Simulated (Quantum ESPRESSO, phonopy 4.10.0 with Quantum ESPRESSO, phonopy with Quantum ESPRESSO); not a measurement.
# WSe2, 3 layers: zone-centre modes from displaced atoms, part 2 of 2

Is this structure of WSe2, 3 layers stable at the zone centre?

Quantum ESPRESSO 7.5; DFT PBEsol+D3(BJ), plane waves, GBRV ultrasoft pseudopotentials (first level; the others are named where they enter).

So far. Step 4 (Force constants by phonopy, Quantum ESPRESSO …): The lowest optical mode at Γ lies at 16 cm⁻¹. The 6 lowest optical modes, in which whole layers slide or breathe, lie at 16, 26, 28 and 45 cm⁻¹.

### Step 6. Forces on displaced atoms, Quantum ESPRESSO PBEsol+D2 (own cell)

Level of this step: DFT PBEsol+D2, plane waves, GBRV ultrasoft pseudopotentials (Quantum ESPRESSO).

Input file forces.py:

```python
import os
import numpy as np
from ase.io import read, write
from ase.calculators.espresso import Espresso, EspressoProfile
from glob import glob

def calculator(label):
    return Espresso(profile=EspressoProfile(command='mpirun -n 4 pw.x -nk 4', pseudo_dir=os.path.abspath('pseudo')), directory=label,
                    pseudopotentials={'W': 'W.upf', 'Se': 'Se.upf'}, kpts=(9, 9, 1),
                    input_data=dict(ecutwfc=40.0, ecutrho=240.0, occupations='smearing', smearing='gaussian', degauss=0.002, conv_thr=1e-10,
                                    mixing_beta=0.7, electron_maxstep=200, tprnfor=True, tstress=False, disk_io='none', vdw_corr='grimme-d2'))

forces = []
for name in sorted(glob('POSCAR-*')):
    atoms = read(name, format='vasp')
    atoms.calc = calculator(name.replace('POSCAR', 'disp'))
    forces.append(atoms.get_forces())
    print(name, 'energy', round(atoms.get_potential_energy(), 6), 'eV  largest force', round(float(abs(forces[-1]).max()), 5), 'eV/A', flush=True)
np.save('forces.npy', np.array(forces))
```

Input file POSCAR:

```
W  Se
 1.0000000000000000
     1.6368715778682708   -2.8351447383332804    0.0000000000000000
     1.6368715778682708    2.8351447383332804    0.0000000000000000
     0.0000000000000000    0.0000000000000000   31.3200000000000003
 W   Se 
   3   6
Direct
  0.3333333333333333  0.6666666666666666  0.3011773000000000
  0.6666666666666665  0.3333333333333333  0.5000000000000000
  0.3333333333333333  0.6666666666666666  0.6988227000000000
  0.6666666666666665  0.3333333333333333  0.3542984000000000
  0.6666666666666665  0.3333333333333333  0.2479536000000000
  0.3333333333333333  0.6666666666666666  0.5530961000000000
  0.3333333333333333  0.6666666666666666  0.4469039000000000
  0.6666666666666665  0.3333333333333333  0.7520464000000000
  0.6666666666666665  0.3333333333333333  0.6457016000000000
```

Input file displace.py:

```python
import phonopy
from phonopy.interface.calculator import read_crystal_structure, write_supercells_with_displacements

cell, info = read_crystal_structure('POSCAR', interface_mode='vasp')
ph = phonopy.Phonopy(cell, supercell_matrix=[1, 1, 1], primitive_matrix='P')
ph.generate_displacements(distance=0.02, is_diagonal=False)
write_supercells_with_displacements('vasp', ph.supercell, ph.supercells_with_displacements)
ph.save('phonopy_disp.yaml')
print(len(ph.supercells_with_displacements), 'displaced supercells of', len(ph.supercell), 'atoms')
```

The run is started by

```console
$ python displace.py
$ python forces.py
```

The program printed:

```text
[banners, grids, parts of the stress and lines that vanish by symmetry left out]
POSCAR-001 energy -10035.986122 eV  largest force 0.33219 eV/A
POSCAR-002 energy -10035.98395 eV  largest force 0.59941 eV/A
[...]
POSCAR-013 energy -10035.986701 eV  largest force 0.32774 eV/A
POSCAR-014 energy -10035.986359 eV  largest force 0.35523 eV/A
```

Elapsed: 24 min, on 4 MPI ranks of Arm Neoverse V2, shared host; 1.6 h of CPU time.

The largest force components lie between 0.16 and 0.60 eV/Å. The forces are taken at 40 Ry, well under the cutoff of the relaxation, so they carry a larger basis error.

### Step 7. From forces to phonons, Quantum ESPRESSO PBEsol+D2 (own cell)

Input file phonons.py:

```python
import numpy as np
import phonopy

ph = phonopy.load('phonopy_disp.yaml', produce_fc=False, is_nac=False)
f = np.load('forces.npy')
ph.forces = f - f.mean(axis=1, keepdims=True)
ph.produce_force_constants()
ph.symmetrize_force_constants()
ph.run_qpoints([[0, 0, 0]])
print('THz', np.round(ph.qpoints.frequencies[0], 3))
ph.set_irreps([0, 0, 0], degeneracy_tolerance=0.05)
ph.show_irreps()
```

The run is started by

```console
$ python phonons.py
```

The program printed:

```text
THz [-0.    -0.     0.     0.457  0.457  0.738  0.785  0.785  1.289  5.196
  5.196  5.216  5.216  5.262  5.262  7.398  7.398  7.404  7.404  7.406
  7.406  7.465  7.528  7.656  9.262  9.308  9.349]

-------------------------------
  Irreducible representations
-------------------------------
q-point: [0. 0. 0.]
Point group: -6m2
Point group at q-point: -6m2

Original rotation matrices:

     1         2         3         4         5         6
 --------  --------  --------  --------  --------  --------
  1  0  0  -1  1  0   0 -1  0   1  0  0  -1  1  0   0 -1  0
  0  1  0  -1  0  0   1 -1  0   0  1  0  -1  0  0   1 -1  0
  0  0  1   0  0 -1   0  0  1   0  0 -1   0  0  1   0  0 -1

     7         8         9        10        11        12
 --------  --------  --------  --------  --------  --------
  0 -1  0   1  0  0  -1  1  0   0 -1  0   1  0  0  -1  1  0
 -1  0  0   1 -1  0   0  1  0  -1  0  0   1 -1  0   0  1  0
  0  0 -1   0  0  1   0  0 -1   0  0  1   0  0 -1   0  0  1

Transformation matrix:

 1.000  0.000  0.000
 0.000  1.000  0.000
 0.000  0.000  1.000

Rotation matrices after transformation matrix:

     E        S3        C3        sgh       C3        S3
 --------  --------  --------  --------  --------  --------
  1  0  0  -1  1  0   0 -1  0   1  0  0  -1  1  0   0 -1  0
  0  1  0  -1  0  0   1 -1  0   0  1  0  -1  0  0   1 -1  0
  0  0  1   0  0 -1   0  0  1   0  0 -1   0  0  1   0  0 -1

    C'2       sgv       C'2       sgv       C'2       sgv
 --------  --------  --------  --------  --------  --------
  0 -1  0   1  0  0  -1  1  0   0 -1  0   1  0  0  -1  1  0
 -1  0  0   1 -1  0   0  1  0  -1  0  0   1 -1  0   0  1  0
  0  0 -1   0  0  1   0  0 -1   0  0  1   0  0 -1   0  0  1

Character table:

  1 (  -0.000): Not found. Try adjusting tolerance value in IRREPS.
    ( 3,   0.0) ( 2, 180.0) ( 0,   0.0) ( 1,   0.0) ( 0,   0.0) ( 2, 180.0)
    ( 1, 180.0) ( 1,   0.0) ( 1, 180.0) ( 1,   0.0) ( 1, 180.0) ( 1,   0.0)

  4 (   0.457): E''
    ( 2,   0.0) ( 1,   0.0) ( 1, 180.0) ( 2, 180.0) ( 1, 180.0) ( 1,   0.0)
    ( 0,   0.0) ( 0,   0.0) ( 0,   0.0) ( 0,   0.0) ( 0,   0.0) ( 0,   0.0)

  6 (   0.738): Not found. Try adjusting tolerance value in IRREPS.
    ( 3,   0.0) ( 0,   0.0) ( 0,   0.0) ( 3,   0.0) ( 0,   0.0) ( 0,   0.0)
    ( 1,   0.0) ( 1,   0.0) ( 1,   0.0) ( 1,   0.0) ( 1,   0.0) ( 1,   0.0)

  9 (   1.289): A2''
    ( 1,   0.0) ( 1, 180.0) ( 1,   0.0) ( 1, 180.0) ( 1,   0.0) ( 1, 180.0)
    ( 1, 180.0) ( 1,   0.0) ( 1, 180.0) ( 1,   0.0) ( 1, 180.0) ( 1,   0.0)

 10 (   5.196): Not found. Try adjusting tolerance value in IRREPS.
    ( 6,   0.0) ( 1,   0.0) ( 3, 180.0) ( 2, 180.0) ( 3, 180.0) ( 1,   0.0)
    ( 0,   0.0) ( 0,   0.0) ( 0,   0.0) ( 0,   0.0) ( 0,   0.0) ( 0,   0.0)

 16 (   7.398): Not found. Try adjusting tolerance value in IRREPS.
    ( 6,   0.0) ( 1, 180.0) ( 3, 180.0) ( 2,   0.0) ( 3, 180.0) ( 1, 180.0)
    ( 0,   0.0) ( 0,   0.0) ( 0,   0.0) ( 0,   0.0) ( 0,   0.0) ( 0,   0.0)

 22 (   7.465): A1'
    ( 1,   0.0) ( 1,   0.0) ( 1,   0.0) ( 1,   0.0) ( 1,   0.0) ( 1,   0.0)
    ( 1,   0.0) ( 1,   0.0) ( 1,   0.0) ( 1,   0.0) ( 1,   0.0) ( 1,   0.0)

 23 (   7.528): A2''
    ( 1,   0.0) ( 1, 180.0) ( 1,   0.0) ( 1, 180.0) ( 1,   0.0) ( 1, 180.0)
    ( 1, 180.0) ( 1,   0.0) ( 1, 180.0) ( 1,   0.0) ( 1, 180.0) ( 1,   0.0)

 24 (   7.656): A1'
    ( 1,   0.0) ( 1,   0.0) ( 1,   0.0) ( 1,   0.0) ( 1,   0.0) ( 1,   0.0)
    ( 1,   0.0) ( 1,   0.0) ( 1,   0.0) ( 1,   0.0) ( 1,   0.0) ( 1,   0.0)

 25 (   9.262): Not found. Try adjusting tolerance value in IRREPS.
    ( 3,   0.0) ( 1, 180.0) ( 3,   0.0) ( 1, 180.0) ( 3,   0.0) ( 1, 180.0)
    ( 1, 180.0) ( 3,   0.0) ( 1, 180.0) ( 3,   0.0) ( 1, 180.0) ( 3,   0.0)
```

Worked out from the results:

| Property | Result |
| --- | --- |
| highest optical zone-centre mode (no LO-TO term) | 311.9 cm⁻¹ |
| lowest optical zone-centre mode | 15.24 cm⁻¹ |

No LO-TO term; unit eigenvectors of the mass-weighted matrix. The modes at Γ (shares of kinetic energy by element, %):

```tsv
mode	frequency (cm⁻¹)	W %	Se %
1	0.0	54	46
2	0.0	54	46
3	0.0	54	46
4	15.2	54	46
5	15.2	54	46
6	24.6	54	46
7	26.2	54	46
8	26.2	54	46
9	43.0	55	45
10	173.3	0	100
11	173.3	0	100
12	174.0	0	100
13	174.0	0	100
14	175.5	0	100
15	175.5	0	100
16	246.8	46	54
17	246.8	46	54
18	247.0	46	54
19	247.0	46	54
20	247.1	46	54
21	247.1	46	54
22	249.0	0	100
23	251.1	0	100
24	255.4	0	100
25	309.0	46	54
26	310.5	46	54
27	311.9	45	55
```

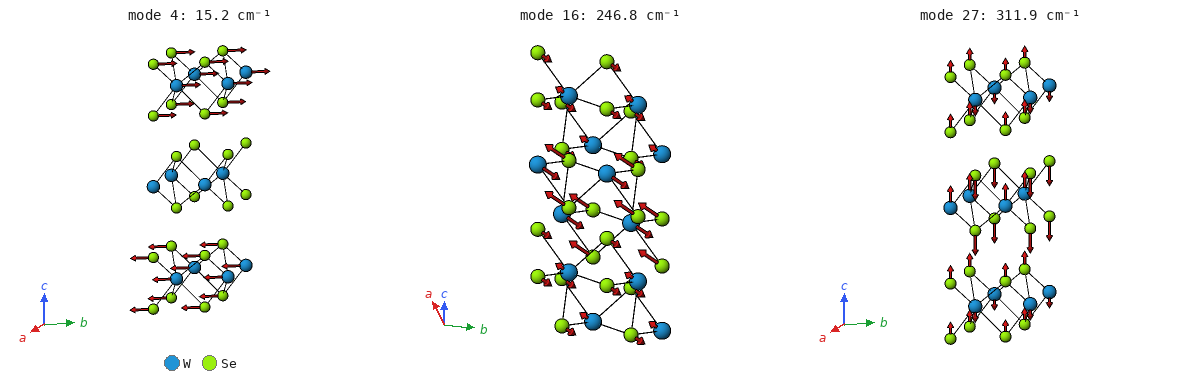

Displacement patterns of modes 4, 16 and 27 at Γ; arrows are exaggerated. 2×2×1 cells are drawn.

The highest optical mode goes from 313.0 cm⁻¹ in the first level to 311.9 cm⁻¹, in a cell 2.2 % larger. The 6 lowest optical modes, in which whole layers slide or breathe, lie at 15, 25, 26 and 43 cm⁻¹.

### Step 8. Side by side: Quantum ESPRESSO PBEsol+D3(BJ) GBRV ultrasoft 40 (own cell) and Quantum ESPRESSO PBEsol+D2 GBRV ultrasoft 40 (own cell)

Modes are matched by rank at each shared wavevector, so modes of unlike symmetry can be paired where their order differs.

Worked out from the results:

| Quantity | Value |
| --- | --- |
| root-mean-square difference | 1.8 cm⁻¹ |
| largest difference | 2.44 cm⁻¹ |

The 12 of 24 modes that differ most. Frequencies side by side:

```tsv
q (reciprocal lattice)	mode	Quantum ESPRESSO PBEsol+D3(BJ) GBRV ultrasoft 40 (own cell) (cm⁻¹)	Quantum ESPRESSO PBEsol+D2 GBRV ultrasoft 40 (own cell) (cm⁻¹)
0 0 0	9	45.42	42.98
0 0 0	12	175.9	174
0 0 0	13	175.9	174
0 0 0	14	177.4	175.5
0 0 0	16	248.8	246.8
0 0 0	17	248.8	246.8
0 0 0	18	249.3	247
0 0 0	19	249.3	247
0 0 0	20	249.3	247.1
0 0 0	21	249.3	247.1
0 0 0	25	311.3	309
0 0 0	26	312.5	310.5
```

The largest difference on the solved modes is 2.4 cm⁻¹, 0.78 % of the first level's highest frequency.

### Step 9. The ladder

Results and cost are set side by side.

Optical modes at the zone centre, no LO-TO term; the CPU times of displaced-cell rows hold their relaxation where they had one. Levels:

```tsv
level	volume (Å³/atom)	highest (cm⁻¹)	median (cm⁻¹)	lowest optical (cm⁻¹)	imaginary modes	CPU time (s)
Quantum ESPRESSO PBEsol+D3(BJ) GBRV ultrasoft 40 (own cell)	31.61	313	213.1	15.7	0	12781
Quantum ESPRESSO PBEsol+D2 GBRV ultrasoft 40 (own cell)	32.3	311.9	211.2	15.2	0	13567
```

The highest mode spans 311.9 to 313.0 cm⁻¹ over the rows.

### Step 10. Outcome

```json
{
 "space group after relaxation": "P-6m2",
 "highest and lowest optical mode, Quantum ESPRESSO PBEsol+D3(BJ) GBRV ultrasoft 40 (own cell)": "313 and 16 cm⁻¹",
 "highest and lowest optical mode, Quantum ESPRESSO PBEsol+D2 GBRV ultrasoft 40 (own cell)": "312 and 15 cm⁻¹",
 "highest optical zone-centre mode (no LO-TO term) (first level)": "313.0 cm⁻¹"
}
```

In words: With Quantum ESPRESSO PBEsol+D3(BJ) the optical modes of WSe2 at the zone centre run from 16 to 313 cm⁻¹, so it is stable at Γ. Each in its own relaxed cell, Quantum ESPRESSO PBEsol+D2 GBRV ultrasoft 40 misses Quantum ESPRESSO PBEsol+D3(BJ) GBRV ultrasoft 40 by 0.58 % of its highest frequency (root mean square). The rigid-layer modes lie at 16, 26, 28 and 45 cm⁻¹ with PBEsol+D3(BJ); 15, 25, 26 and 43 cm⁻¹ with PBEsol+D2. For D2 with PBEsol, pw.x's default scale, that of PBE, was used. Where modes are paired by rank, a crossing of modes can hide larger changes than these shares show. No row of the table has an imaginary mode at the zone centre; other wavevectors were not solved. These are harmonic frequencies at zero temperature: anharmonic shifts and linewidths and thermal expansion are left out. Spin-orbit coupling is left out, which can matter for the heavy elements here. The sheet is repeated along c with vacuum between and no cut of the Coulomb interaction. The slab follows the bulk's usual stacking. Volumes include the vacuum, so their changes are changes of area.

[Host names and launcher messages were left out of these logs when they were recorded.]

[Logs are printed without paths, hosts, clocks, repeated set-up lines and the standing remarks that a program may print on its own settings, such as how far it seeks lower states.]

[Hosts, paths, dates, database ids (printed as entryN), source tags and the programs' standing remarks are cut or masked in the printed files.]
